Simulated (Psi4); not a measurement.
# C3H8S (2-propanethiol): HF/STO-3G

What is the energy change on altering one bond length of C3H8S (2-propanethiol) at HF/STO-3G? The job is set up through a Python script.

The calculation is run with Psi4 1.11.

1 further run of the same task is left out (set aside as unsound or not needed).

### 1 The structure to begin with

C3H8S has 12 atoms, charge 0, and is taken as a singlet. As SMILES, `CC(C)S`. The coordinates come from a PBE0-D4/def2-TZVP relaxation. This is one conformer, not always the lowest.

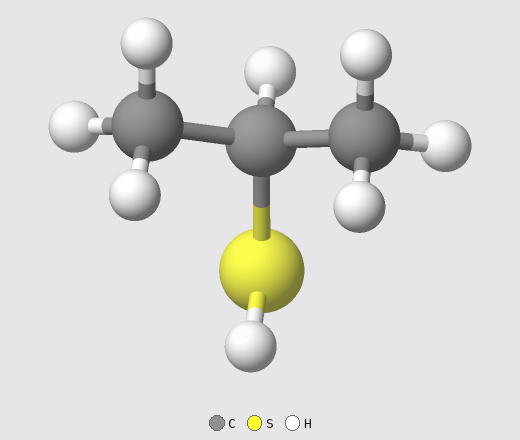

The structure, seen from a chosen angle (carbon grey, sulfur yellow, hydrogen white).

### 2 Energy and gradient at HF/STO-3G

run.py

```python
import psi4

psi4.set_memory(1600000000)
psi4.set_num_threads(1)
psi4.core.set_output_file('c3h8s.out', False)

geom = psi4.geometry("""
C     -1.35720130     1.70698961    -1.21981821
C      0.43312523    -0.49435235    -0.80143285
C      1.88859229    -0.26286090     1.65880159
S     -1.17862218    -3.52622895    -1.05881355
H     -2.35497670     1.53200097    -3.01411317
H     -2.76674802     1.79316112     0.28931707
H     -0.31728502     3.49467052    -1.21377109
H      1.77615358    -0.57920106    -2.37406293
H      2.96535823     1.50271021     1.69754098
H      0.59375195    -0.24623131     3.26960414
H      3.19552688    -1.83624688     1.90824544
H     -2.73197706    -3.18891284     0.92256429
units bohr
symmetry c1
""")

psi4.set_options({
    'basis': 'STO-3G',
    'puream': True,
    'e_convergence': 1e-09,
    'd_convergence': 1e-08,
    'scf_type': 'pk',
})

energy_value, wavefunction = psi4.gradient('hf', molecule=geom, return_wfn=True)
psi4.oeprop(wavefunction, 'WIBERG_LOWDIN_INDICES', 'DIPOLE', 'MAYER_INDICES', title='HF')
print('gradient / Eh bohr^-1')
print(energy_value.np.round(6))
print(f'energy = {wavefunction.energy():.10f} Eh')
```

The run is started by

```sh
python run.py
```

c3h8s.out (excerpt; [...] marks lines left out):

```text
[...]
  Running in c1 symmetry.
[...]
  Nuclear repulsion =  170.634559838157713
[...]
  Multiplicity = 1
[...]
  Nalpha       = 21
  Nbeta        = 21
[...]
    Number of basis functions: 32
[...]
   @RHF iter   1:  -510.01320726360183   -3.37065e+00   6.83015e-03 DIIS/ADIIS
[...]
   @RHF iter   9:  -510.05441437498229   -6.82121e-13   3.00626e-09 DIIS
[...]
    Orbital Energies [Eh]
    ---------------------
    Doubly Occupied:
       1A    -90.730517     2A    -11.053807     3A    -11.040187
       4A    -11.040109     5A     -8.633990     6A     -6.266368
       7A     -6.264067     8A     -6.261048     9A     -1.045491
      10A     -0.900501    11A     -0.872409    12A     -0.735518
      13A     -0.592626    14A     -0.562787    15A     -0.537187
      16A     -0.511559    17A     -0.470403    18A     -0.454994
      19A     -0.420722    20A     -0.345620    21A     -0.255233
[...]
  @RHF Final Energy:  -510.05441437498229
   => Energetics <=
    Nuclear Repulsion Energy =            170.6345598381577133
    One-Electron Energy =               -1043.3876565366222167
    Two-Electron Energy =                 362.6986823234822737
    Total Energy =                       -510.0544143749822865
[...]
  -Total Gradient:
     Atom            X                  Y                   Z
    ------   -----------------  -----------------  -----------------
       1        0.013729165043    -0.022810998149    -0.001203005696
       2       -0.000563524555     0.032850410319     0.023281486165
       3       -0.011028354815    -0.007967250552    -0.023093206876
       4        0.005764437610    -0.003160304957    -0.008657013619
       5       -0.002838605008    -0.000551972964    -0.003217520321
       6       -0.003880973318    -0.000398282170     0.004776631685
       7        0.004237344437     0.005241691346     0.000947328909
       8        0.000834453476    -0.006062451681    -0.005108660278
       9        0.002532276781     0.006390078500    -0.000606995208
      10       -0.004416681709    -0.000054488393     0.004276550332
      11        0.002151892502    -0.003578143169     0.001187390433
      12       -0.006521430450     0.000101711871     0.007417014472
[...]
 Multipole Moments:
 ------------------------------------------------------------------------------------
     Multipole            Electronic (a.u.)      Nuclear  (a.u.)        Total (a.u.)
 ------------------------------------------------------------------------------------
 L = 1.  Multiply by 2.5417464519 to convert [e a0] to [Debye]
 Dipole X            :         -1.4954573            1.5106095            0.0151522
 Dipole Y            :         -6.0178142            6.3549007            0.3370865
 Dipole Z            :         -2.4311504            2.6446530            0.2135027
 Magnitude           :                                                    0.3992997
[...]
```

The script printed:

```text
gradient / Eh bohr^-1
[[ 1.3729e-02 -2.2811e-02 -1.2030e-03]
 [-5.6400e-04  3.2850e-02  2.3281e-02]
 [-1.1028e-02 -7.9670e-03 -2.3093e-02]
 [ 5.7640e-03 -3.1600e-03 -8.6570e-03]
 [-2.8390e-03 -5.5200e-04 -3.2180e-03]
 [-3.8810e-03 -3.9800e-04  4.7770e-03]
 [ 4.2370e-03  5.2420e-03  9.4700e-04]
 [ 8.3400e-04 -6.0620e-03 -5.1090e-03]
 [ 2.5320e-03  6.3900e-03 -6.0700e-04]
 [-4.4170e-03 -5.4000e-05  4.2770e-03]
 [ 2.1520e-03 -3.5780e-03  1.1870e-03]
 [-6.5210e-03  1.0200e-04  7.4170e-03]]
energy = -510.0544143750 Eh
```

Wall time 1.6 s (1 thread of AMD EPYC 9R14 (Zen 4), shared host); peak memory 0.18 GiB.

### 3 The distorted shape at the same level

c3h8s.xyz

```xyz
12
C3H8S
C     -1.073524     0.925748    -0.229430
C     -0.126124    -0.239152    -0.008030
C      0.644076    -0.116652     1.293870
S     -0.979024    -1.843552    -0.144230
H     -1.601524     0.833148    -1.178930
H     -1.819424     0.971348     0.569170
H     -0.523224     1.871748    -0.226230
H      0.939900    -0.306500    -1.256300
H      1.213876     0.817648     1.314370
H     -0.041124    -0.107852     2.146270
H      1.335676    -0.949252     1.425870
H     -1.801024    -1.665052     0.904270
```

job.py

```python
import psi4

psi4.set_memory(1600000000)
psi4.set_num_threads(1)
psi4.core.set_output_file('c3h8s.out', False)

with open('c3h8s.xyz') as f:
    atoms = ''.join(f.readlines()[2:])
m = psi4.geometry('0 1\n' + atoms + 'symmetry c1\nno_reorient\nno_com')

psi4.set_options({
    'basis': 'STO-3G',
    'puream': True,
    'e_convergence': 1e-09,
    'd_convergence': 1e-08,
    'scf_type': 'pk',
})

E, wfn = psi4.gradient("scf", molecule=m, return_wfn=True)
psi4.oeprop(wfn, "MAYER_INDICES", "MULLIKEN_CHARGES", "QUADRUPOLE")
print('gradient / Eh bohr^-1')
print(E.np.round(6))
print(f'energy = {wfn.energy():.10f} Eh')
```

The run is started by

```sh
python job.py
```

c3h8s.out (excerpt; [...] marks lines left out):

```text
[...]
  Running in c1 symmetry.
[...]
  Nuclear repulsion =  168.486986632925920
[...]
  Multiplicity = 1
[...]
  Nalpha       = 21
  Nbeta        = 21
[...]
    Number of basis functions: 32
[...]
   @RHF iter   1:  -509.87902297740646   -3.47939e+00   8.00802e-03 ADIIS/DIIS
[...]
   @RHF iter  10:  -509.93462535832549    1.70530e-13   1.86924e-09 DIIS
[...]
  @RHF Final Energy:  -509.93462535832549
   => Energetics <=
    Nuclear Repulsion Energy =            168.4869866329259196
    One-Electron Energy =               -1039.0521757454043836
    Two-Electron Energy =                 360.6305637541530018
    Total Energy =                       -509.9346253583254907
[...]
  -Total Gradient:
     Atom            X                  Y                   Z
    ------   -----------------  -----------------  -----------------
       1        0.007188032436    -0.023871406838     0.007158131596
       2       -0.084363089739     0.036471722219     0.120258603324
       3       -0.018978612348    -0.008172673222    -0.015980594823
       4        0.001403184796    -0.000613493827    -0.001999053764
       5       -0.002088503876    -0.000897435672    -0.003550672899
       6       -0.003666987590     0.000850253089     0.003214779423
       7        0.004875515517     0.004818531850     0.000547096501
       8        0.099530063169    -0.009625901649    -0.118840996443
       9        0.002669410008     0.006271084296    -0.001451627170
      10       -0.002412427183     0.000107537504     0.004301876747
      11        0.002285537629    -0.003549190775     0.000307247172
      12       -0.006442122816    -0.001789026998     0.006035210337
[...]
  Mulliken Charges: (a.u.)
   Center  Symbol    Alpha    Beta     Spin     Total
       1     C     3.09230  3.09230  0.00000 -0.18459
       2     C     3.01531  3.01531  0.00000 -0.03062
       3     C     3.09229  3.09229  0.00000 -0.18458
       4     S     7.94957  7.94957  0.00000  0.10087
       5     H     0.46631  0.46631  0.00000  0.06738
       6     H     0.47084  0.47084  0.00000  0.05832
       7     H     0.46872  0.46872  0.00000  0.06256
       8     H     0.51466  0.51466  0.00000 -0.02933
       9     H     0.46873  0.46873  0.00000  0.06254
      10     H     0.47083  0.47083  0.00000  0.05833
      11     H     0.46631  0.46631  0.00000  0.06738
[...]
```

On the terminal:

```text
gradient / Eh bohr^-1
[[ 7.18800e-03 -2.38710e-02  7.15800e-03]
 [-8.43630e-02  3.64720e-02  1.20259e-01]
 [-1.89790e-02 -8.17300e-03 -1.59810e-02]
 [ 1.40300e-03 -6.13000e-04 -1.99900e-03]
 [-2.08900e-03 -8.97000e-04 -3.55100e-03]
 [-3.66700e-03  8.50000e-04  3.21500e-03]
 [ 4.87600e-03  4.81900e-03  5.47000e-04]
 [ 9.95300e-02 -9.62600e-03 -1.18841e-01]
 [ 2.66900e-03  6.27100e-03 -1.45200e-03]
 [-2.41200e-03  1.08000e-04  4.30200e-03]
 [ 2.28600e-03 -3.54900e-03  3.07000e-04]
 [-6.44200e-03 -1.78900e-03  6.03500e-03]]
energy = -509.9346253583 Eh
```

Run time: 1.6 s. Hardware: 1 thread of AMD EPYC 9R14 (Zen 4), shared host; peak memory 0.18 GiB.

### 4 Results

Level: HF/STO-3G.

| quantity | value |
| --- | --- |
| first shape: total energy | -510.05441 Eh |
| first shape: dipole moment | 1.01 D |
| first shape: HOMO energy | -6.95 eV |
| first shape: LUMO energy | 12.03 eV |
| first shape: HOMO–LUMO gap | 18.97 eV |
| first shape: largest force on an atom | 2.071 eV/Å |
| distorted shape: total energy | -509.93463 Eh |
| distorted shape: dipole moment | 1.29 D |
| distorted shape: HOMO energy | -7.02 eV |
| distorted shape: LUMO energy | 8.61 eV |
| distorted shape: HOMO–LUMO gap | 15.63 eV |
| distorted shape: largest force on an atom | 7.987 eV/Å |
| energy change with the C2–H8 bond stretched from 1.095 to 1.643 Å | 3.260 eV |

In words: With the C2–H8 bond stretched from 1.095 to 1.643 Å the energy rises by 3.26 eV (315 kJ/mol). The first shape isn't relaxed at this level, so the change isn't measured from a minimum. The minimal basis adds a large error of its own. The largest force (first shape) is 2.07 eV/Å: the shape isn't a stationary point for this species at this level.
